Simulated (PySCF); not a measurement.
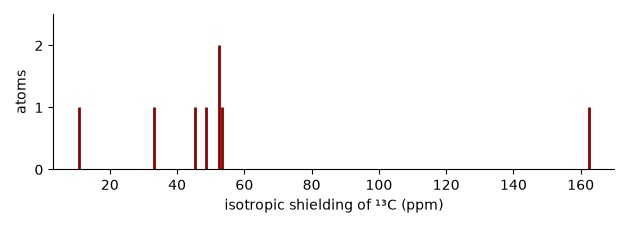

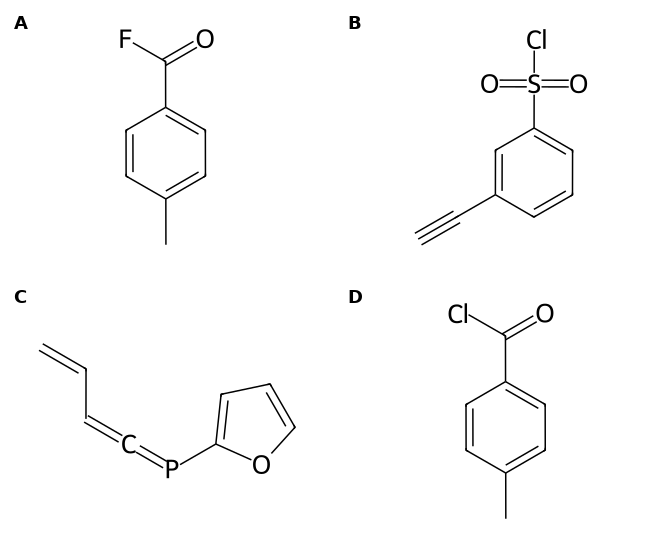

The sticks are computed shieldings of one of the molecules, for one fixed geometry (GFN2-xTB) with near-equal lines merged to their mean. Low shielding means a high chemical shift. Method: GIAO PBE0/pcSseg-1 NMR shielding, non-relativistic, gas phase (PySCF 2.14.0).

> Which molecule gives this pattern?

D, `Cc1ccc(C(=O)Cl)cc1`. Its 8 C atoms give lines at 10.7, 33.2, 45.4, 48.5, 52.4 (2 atoms), 53.4, 162.4 ppm.

The geometry is semi-empirical. Around P such bond lengths and angles can be off by a tenth of an ångström or more and by several degrees, and values that hang on the shape move with them.

Time and hardware: 4 timed runs behind this (PBE0/pcSseg-1 NMR shielding; inputs of 17 atoms) took 1.9 to 3 min of wall time each, on one thread (processor not recorded).
